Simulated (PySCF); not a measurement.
Run report: CH3Cl2Si (charge +1), geometry relaxation (part 1 of 2)

System: CH3Cl2Si, charge +1.
Method: HF/6-31G*, RHF (PySCF 2.14.0).

The atoms were displaced at random from an optimised geometry. The geometry is that of the parent species in another charge or spin state.

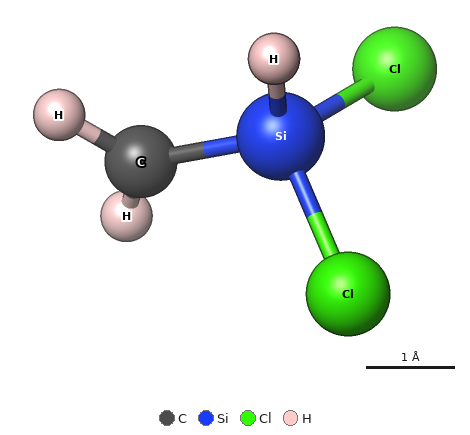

Fig. 1: The structure as given in the input (ball-and-stick view, seen at a tilt).

**The input (job.py)**
```python
from pyscf import gto, symm
from pyscf.hessian import thermo
from pyscf.geomopt.geometric_solver import kernel as optimise

mol = gto.M(
    atom=[
    ('C', (-0.714178, 0.846479, 0.181126)),
    ('Si', (0.453398, -0.492637, -0.007042)),
    ('Cl', (1.575322, -0.258707, -1.664754)),
    ('Cl', (-0.591104, -2.253791, -0.226181)),
    ('H', (-1.450665, 1.120173, -0.555919)),
    ('H', (-0.686644, 1.545229, 1.073207)),
    ('H', (1.335461, -0.641700, 1.162525)),
],
    max_memory=1860,
    verbose=3,
    spin=0,
    basis='6-31g*',
    charge=1,
)

hf = mol.RHF()
hf.conv_tol = 1e-10
hf = hf.newton()
converged, mol_eq = optimise(hf, maxsteps=80)
print('converged:', converged)
print(mol_eq.tostring())

hf.reset(mol_eq)
mol = mol_eq
hf.kernel()
e_tot = hf.e_tot
print('E(%s) = %.9f' % ('HF', e_tot))
hess = hf.Hessian().kernel()
modes = thermo.harmonic_analysis(mol, hess)
thermo.dump_normal_mode(mol, modes)
symm.geom.TOLERANCE = 1e-3  # for the symmetry number
th = thermo.thermo(hf, modes['freq_au'], 298.15, 101325)
thermo.dump_thermo(mol, th)
```

Run as:
```bash
OMP_NUM_THREADS=1 python job.py
```

**What the program printed**
```
#|     Arguments passed to driver run_optimizer():      |#
customengine              <pyscf.geomopt.geometric_solver.PySCFEngine object>
maxiter                   80
----------------------------------------------------------
Custom engine selected.
Bonds will be generated from interatomic distances less than 1.20 times sum of covalent radii
21 internal coordinates being used (instead of 21 Cartesians)
Internal coordinate system (atoms numbered from 1):
Distance 1-2
Distance 1-5
Distance 1-6
Distance 2-3
Distance 2-4
Distance 2-7
Angle 2-1-6
Angle 5-1-6
Angle 1-2-3
Angle 1-2-4
Angle 1-2-7
Angle 3-2-4
Angle 3-2-7
Angle 4-2-7
Out-of-Plane 1-2-5-6
Dihedral 5-1-2-3
Dihedral 5-1-2-4
Dihedral 5-1-2-7
Dihedral 6-1-2-3
Dihedral 6-1-2-4
Dihedral 6-1-2-7
Translation-X 1-7
Translation-Y 1-7
Translation-Z 1-7
Rotation-A 1-7
Rotation-B 1-7
Rotation-C 1-7
<class 'geometric.internal.Distance'> : 6
<class 'geometric.internal.Angle'> : 8
<class 'geometric.internal.OutOfPlane'> : 1
<class 'geometric.internal.Dihedral'> : 6
<class 'geometric.internal.TranslationX'> : 1
<class 'geometric.internal.TranslationY'> : 1
<class 'geometric.internal.TranslationZ'> : 1
<class 'geometric.internal.RotationA'> : 1
<class 'geometric.internal.RotationB'> : 1
<class 'geometric.internal.RotationC'> : 1
> ===== Optimization Info: ====
> Job type: Energy minimization
> Maximum number of optimization cycles: 80
> Initial / maximum trust radius (Angstrom): 0.100 / 0.300
> Convergence Criteria:
> Will converge when all 5 criteria are reached:
>  |Delta-E| < 1.00e-06
>  RMS-Grad  < 3.00e-04
>  Max-Grad  < 4.50e-04
>  RMS-Disp  < 1.20e-03
>  Max-Disp  < 1.80e-03
> === End Optimization Info ===

Geometry optimization cycle 1
Cartesian coordinates (Angstrom)
 Atom        New coordinates             dX        dY        dZ
   C  -0.714178   0.846479   0.181126    0.000000  0.000000  0.000000
  Si   0.453398  -0.492637  -0.007042    0.000000  0.000000  0.000000
  Cl   1.575322  -0.258707  -1.664754    0.000000  0.000000  0.000000
  Cl  -0.591104  -2.253791  -0.226181    0.000000  0.000000  0.000000
   H  -1.450665   1.120173  -0.555919    0.000000  0.000000  0.000000
   H  -0.686644   1.545229   1.073207    0.000000  0.000000  0.000000
   H   1.335461  -0.641700   1.162525    0.000000  0.000000  0.000000

WARN: Mole.unit (angstrom) is changed to Bohr

converged SCF energy = -1247.20124308637
--------------- SecondOrderRHF_Scanner gradients ---------------
         x                y                z
0 C     0.0410344101    -0.0798180595    -0.0277852898
1 Si    -0.0673968551     0.1027691215     0.0058504791
2 Cl     0.0063043887    -0.0142900520    -0.0015970402
3 Cl     0.0027564712    -0.0219960330    -0.0060126481
4 H     0.0045376912     0.0015305911     0.0021284503
5 H     0.0033863068     0.0213848921     0.0238653501
6 H     0.0093775872    -0.0095804603     0.0035506986
----------------------------------------------
cycle 1: E = -1247.20124309  dE = -1247.2  norm(grad) = 0.161236
Step    0 : Gradient = 6.094e-02/1.230e-01 (rms/max) Energy = -1247.2012430864
Hessian Eigenvalues: 2.30000e-02 2.67367e-02 5.00000e-02 ... 3.02321e-01 3.28945e-01 3.63225e-01

Geometry optimization cycle 2
Cartesian coordinates (Angstrom)
 Atom        New coordinates             dX        dY        dZ
   C  -0.695990   0.861720   0.175701    0.018188  0.015241 -0.005425
  Si   0.553103  -0.602197   0.002717    0.099705 -0.109560  0.009759
  Cl   1.557721  -0.157358  -1.680676   -0.017601  0.101349 -0.015922
  Cl  -0.694151  -2.187350  -0.186630   -0.103047  0.066441  0.039551
   H  -1.446747   1.082149  -0.573577    0.003918 -0.038024 -0.017658
   H  -0.722988   1.515024   1.032050   -0.036344 -0.030205 -0.041157
   H   1.370643  -0.646943   1.193377    0.035182 -0.005243  0.030852
converged SCF energy = -1247.2251095548
--------------- SecondOrderRHF_Scanner gradients ---------------
         x                y                z
0 C     0.0082218818    -0.0056427828     0.0018110294
1 Si    -0.0055180905     0.0202093452     0.0083606687
2 Cl     0.0016957861    -0.0029957963    -0.0030495170
3 Cl    -0.0026939978    -0.0081655232    -0.0029153948
4 H    -0.0015753723     0.0006843594     0.0002170427
5 H     0.0005691665    -0.0029291909    -0.0026168954
6 H    -0.0006993739    -0.0011604114    -0.0018069336
----------------------------------------------
cycle 2: E = -1247.22510955  dE = -0.0238665  norm(grad) = 0.0271831
Step    1 : Displace = 9.101e-02/1.485e-01 (rms/max) Trust = 1.000e-01 (=) Grad = 1.027e-02/2.256e-02 (rms/max) E (change) = -1247.2251095548 (-2.387e-02) Quality = 1.135
Hessian Eigenvalues: 2.29936e-02 2.69309e-02 5.00000e-02 ... 3.16275e-01 3.29526e-01 3.63766e-01

Geometry optimization cycle 3
Cartesian coordinates (Angstrom)
 Atom        New coordinates             dX        dY        dZ
   C  -0.690814   0.852200   0.180870    0.005177 -0.009521  0.005168
  Si   0.572465  -0.636056  -0.002077    0.019363 -0.033859 -0.004794
  Cl   1.536471  -0.106272  -1.678211   -0.021251  0.051086  0.002465
  Cl  -0.730393  -2.153519  -0.165729   -0.036242  0.033830  0.020901
   H  -1.415597   1.043406  -0.598923    0.031150 -0.038744 -0.025346
   H  -0.737860   1.525494   1.029126   -0.014872  0.010470 -0.002924
   H   1.387318  -0.660206   1.197906    0.016676 -0.013263  0.004529
converged SCF energy = -1247.22623683451
--------------- SecondOrderRHF_Scanner gradients ---------------
         x                y                z
0 C     0.0001092238    -0.0012024766    -0.0002002596
1 Si    -0.0003645597     0.0006640772    -0.0009424154
2 Cl    -0.0004939598    -0.0001666528    -0.0005225555
3 Cl    -0.0003792951     0.0005077523    -0.0006306246
4 H     0.0006303260    -0.0014562781    -0.0007496708
5 H     0.0010639301     0.0005133684     0.0016897251
6 H    -0.0005656652     0.0011402095     0.0013558009
----------------------------------------------
cycle 3: E = -1247.22623683  dE = -0.00112728  norm(grad) = 0.003885
Step    2 : Displace = 4.067e-02/5.610e-02 (rms/max) Trust = 1.414e-01 (+) Grad = 1.468e-03/2.062e-03 (rms/max) E (change) = -1247.2262368345 (-1.127e-03) Quality = 0.958
Hessian Eigenvalues: 2.28912e-02 2.69240e-02 5.00000e-02 ... 3.25211e-01 3.33406e-01 3.64312e-01

Geometry optimization cycle 4
Cartesian coordinates (Angstrom)
 Atom        New coordinates             dX        dY        dZ
   C  -0.696607   0.855556   0.175304   -0.005793  0.003356 -0.005565
  Si   0.571688  -0.638936  -0.000757   -0.000777 -0.002879  0.001320
  Cl   1.541966  -0.104941  -1.671024    0.005495  0.001331  0.007187
  Cl  -0.723284  -2.161868  -0.155902    0.007108 -0.008348  0.009827
   H  -1.425073   1.065498  -0.596191   -0.009475  0.022092  0.002732
   H  -0.745751   1.526759   1.022817   -0.007891  0.001264 -0.006309
   H   1.398652  -0.677022   1.188714    0.011333 -0.016816 -0.009192
converged SCF energy = -1247.22634851472
--------------- SecondOrderRHF_Scanner gradients ---------------
         x                y                z
0 C    -0.0002863950    -0.0006932641    -0.0008699985
1 Si     0.0003694413    -0.0000575763     0.0000534542
2 Cl    -0.0003047250    -0.0002151503     0.0002299186
3 Cl     0.0002315086     0.0006823824    -0.0001501549
4 H    -0.0001490057     0.0002997178     0.0005280651
5 H     0.0001754412    -0.0000041827    -0.0000040265
6 H    -0.0000362654    -0.0000119268     0.0002127420
----------------------------------------------
cycle 4: E = -1247.22634851  dE = -0.00011168  norm(grad) = 0.0016323
Step    3 : Displace = 1.498e-02/2.389e-02 (rms/max) Trust = 2.000e-01 (+) Grad = 6.170e-04/1.149e-03 (rms/max) E (change) = -1247.2263485147 (-1.117e-04) Quality = 0.961
Hessian Eigenvalues: 2.23276e-02 2.69200e-02 5.00000e-02 ... 3.29235e-01 3.34609e-01 3.63763e-01

Geometry optimization cycle 5
Cartesian coordinates (Angstrom)
 Atom        New coordinates             dX        dY        dZ
   C  -0.696306   0.859002   0.178899    0.000301  0.003447  0.003595
  Si   0.568933  -0.639306  -0.001178   -0.002755 -0.000370 -0.000421
  Cl   1.540825  -0.101823  -1.670032   -0.001141  0.003118  0.000992
  Cl  -0.722850  -2.166614  -0.153059    0.000434 -0.004746  0.002842
   H  -1.418820   1.063490  -0.600076    0.006253 -0.002008 -0.003884
   H  -0.750894   1.531742   1.024460   -0.005143  0.004983  0.001643
   H   1.400702  -0.681446   1.183948    0.002050 -0.004423 -0.004767
converged SCF energy = -1247.22636026187
--------------- SecondOrderRHF_Scanner gradients ---------------
         x                y                z
0 C    -0.0001791877     0.0005428731     0.0003096099
1 Si     0.0000847716     0.0001835722    -0.0003144515
2 Cl     0.0001199767    -0.0001629784     0.0002094585
3 Cl     0.0000084606    -0.0001175647     0.0000426596
4 H    -0.0000241470    -0.0002542754    -0.0000187028
5 H     0.0000648407    -0.0001083837    -0.0000719263
6 H    -0.0000747149    -0.0000832432    -0.0001566474
----------------------------------------------
cycle 5: E = -1247.22636026  dE = -1.17471e-05  norm(grad) = 0.000886988
Step    4 : Displace = 5.783e-03/7.751e-03 (rms/max) Trust = 2.828e-01 (+) Grad = 3.353e-04/6.501e-04 (rms/max) E (change) = -1247.2263602619 (-1.175e-05) Quality = 0.784
Hessian Eigenvalues: 2.04436e-02 2.68810e-02 5.00000e-02 ... 3.26713e-01 3.30390e-01 3.63612e-01

Geometry optimization cycle 6
Cartesian coordinates (Angstrom)
 Atom        New coordinates             dX        dY        dZ
   C  -0.695922   0.857808   0.178369    0.000384 -0.001194 -0.000530
  Si   0.569240  -0.640377  -0.000253    0.000307 -0.001072  0.000925
  Cl   1.538026  -0.099855  -1.670267   -0.002798  0.001968 -0.000234
  Cl  -0.723100  -2.167155  -0.152651   -0.000250 -0.000541  0.000408
   H  -1.416847   1.064936  -0.601463    0.001973  0.001446 -0.001387
   H  -0.751036   1.530635   1.024037   -0.000142 -0.001107 -0.000423
   H   1.401229  -0.680946   1.185190    0.000527  0.000499  0.001242
converged SCF energy = -1247.22636346069
--------------- SecondOrderRHF_Scanner gradients ---------------
         x                y                z
0 C    -0.0001252544     0.0001757153     0.0001174641
1 Si     0.0002245304     0.0000274554    -0.0002270483
2 Cl     0.0000238575    -0.0000606501     0.0001210153
3 Cl    -0.0000783077    -0.0000484901     0.0000075090
4 H    -0.0000640041    -0.0000777567     0.0000001363
5 H     0.0000435908    -0.0000040711    -0.0000284086
6 H    -0.0000244125    -0.0000122026     0.0000093321
----------------------------------------------
cycle 6: E = -1247.22636346  dE = -3.19882e-06  norm(grad) = 0.000451898
Step    5 : Displace = 1.986e-03/3.419e-03 (rms/max) Trust = 3.000e-01 (+) Grad = 1.708e-04/3.205e-04 (rms/max) E (change) = -1247.2263634607 (-3.199e-06) Quality = 1.358
Hessian Eigenvalues: 1.51583e-02 2.67863e-02 5.00000e-02 ... 3.26790e-01 3.31474e-01 3.64752e-01

Geometry optimization cycle 7
Cartesian coordinates (Angstrom)
 Atom        New coordinates             dX        dY        dZ
   C  -0.695562   0.857296   0.178215    0.000361 -0.000512 -0.000154
  Si   0.568779  -0.641109   0.000832   -0.000461 -0.000732  0.001085
  Cl   1.534833  -0.098059  -1.670404   -0.003193  0.001796 -0.000138
  Cl  -0.722498  -2.168560  -0.151864    0.000603 -0.001405  0.000788
   H  -1.413804   1.066729  -0.603451    0.003043  0.001793 -0.001988
   H  -0.752065   1.529868   1.024091   -0.001029 -0.000767  0.000055
   H   1.401906  -0.681119   1.185543    0.000677 -0.000173  0.000353
converged SCF energy = -1247.22636473832
--------------- SecondOrderRHF_Scanner gradients ---------------
         x                y                z
0 C    -0.0000421393    -0.0000246599    -0.0000082619
1 Si     0.0001638898    -0.0000104160    -0.0000458675
2 Cl    -0.0000163372     0.0000040159     0.0000249874
3 Cl    -0.0000677124    -0.0000194586    -0.0000120835
4 H    -0.0000362691     0.0000056908     0.0000178203
5 H     0.0000111206     0.0000428728    -0.0000065908
6 H    -0.0000125524     0.0000019551     0.0000299960
----------------------------------------------
cycle 7: E = -1247.22636474  dE = -1.27763e-06  norm(grad) = 0.000205604
Step    6 : Displace = 2.311e-03/4.111e-03 (rms/max) Trust = 3.000e-01 (=) Grad = 7.771e-05/1.705e-04 (rms/max) E (change) = -1247.2263647383 (-1.278e-06) Quality = 1.244
Hessian Eigenvalues: 1.08672e-02 2.70346e-02 5.00000e-02 ... 3.29252e-01 3.44362e-01 3.64737e-01

Geometry optimization cycle 8
Cartesian coordinates (Angstrom)
 Atom        New coordinates             dX        dY        dZ
   C  -0.695467   0.857320   0.178246    0.000095  0.000024  0.000031
  Si   0.568318  -0.641261   0.001167   -0.000461 -0.000151  0.000336
  Cl   1.533653  -0.097627  -1.670490   -0.001181  0.000432 -0.000086
  Cl  -0.721985  -2.169355  -0.151369    0.000513 -0.000795  0.000494
   H  -1.412336   1.067736  -0.604403    0.001469  0.001007 -0.000952
   H  -0.752760   1.529390   1.024442   -0.000694 -0.000478  0.000350
   H   1.402165  -0.681158   1.185369    0.000259 -0.000039 -0.000174
converged SCF energy = -1247.22636497759
--------------- SecondOrderRHF_Scanner gradients ---------------
         x                y                z
0 C     0.0000095319    -0.0000372340    -0.0000105510
1 Si     0.0000317700    -0.0000010289     0.0000132216
2 Cl    -0.0000085409     0.0000166275    -0.0000086554
3 Cl    -0.0000185893    -0.0000083401    -0.0000102713
4 H    -0.0000156104     0.0000075287     0.0000109878
5 H     0.0000025064     0.0000282450    -0.0000133049
6 H    -0.0000010676    -0.0000057983     0.0000185732
----------------------------------------------
cycle 8: E = -1247.22636498  dE = -2.39271e-07  norm(grad) = 7.41662e-05
Step    7 : Displace = 1.075e-03/2.054e-03 (rms/max) Trust = 3.000e-01 (=) Grad = 2.803e-05/3.986e-05 (rms/max) E (change) = -1247.2263649776 (-2.393e-07) Quality = 1.241
Hessian Eigenvalues: 8.06534e-03 2.68405e-02 5.00000e-02 ... 3.24864e-01 3.31448e-01 3.63739e-01

Geometry optimization cycle 9
Cartesian coordinates (Angstrom)
 Atom        New coordinates             dX        dY        dZ
   C  -0.695486   0.857387   0.178261   -0.000019  0.000067  0.000015
  Si   0.568157  -0.641226   0.001145   -0.000161  0.000034 -0.000022
  Cl   1.533495  -0.097797  -1.670608   -0.000158 -0.000170 -0.000118
  Cl  -0.721802  -2.169544  -0.151086    0.000182 -0.000189  0.000284
   H  -1.411826   1.068264  -0.604739    0.000510  0.000527 -0.000336
   H  -0.753170   1.528939   1.024831   -0.000410 -0.000451  0.000389
   H   1.402222  -0.680976   1.185158    0.000056  0.000182 -0.000211
converged SCF energy = -1247.22636504129
--------------- SecondOrderRHF_Scanner gradients ---------------
         x                y                z
0 C     0.0000203074    -0.0000199952    -0.0000053007
1 Si    -0.0000298547    -0.0000034430     0.0000282899
2 Cl     0.0000008907     0.0000165142    -0.0000119165
3 Cl     0.0000116922    -0.0000006572    -0.0000058047
4 H    -0.0000063085    -0.0000025455     0.0000057904
5 H     0.0000069528     0.0000178721    -0.0000115463
6 H    -0.0000036799    -0.0000077454     0.0000004879
----------------------------------------------
cycle 9: E = -1247.22636504  dE = -6.37037e-08  norm(grad) = 6.15205e-05
```

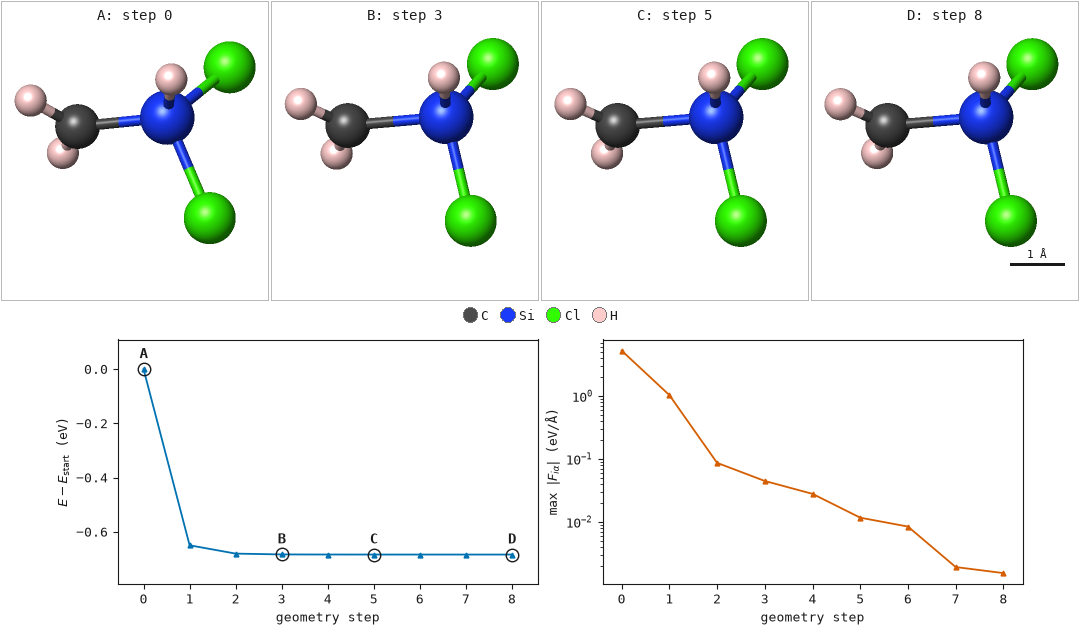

Fig. 2: Frames of the relaxation (ball-and-stick view, seen at a tilt) above the curves, on which the letters mark them (steps are counted from 0).

Cost: the PySCF run behind this (7 atoms in its input) took 2 min of wall time on one thread of Arm Neoverse V2. The host was shared, so the time is rough.
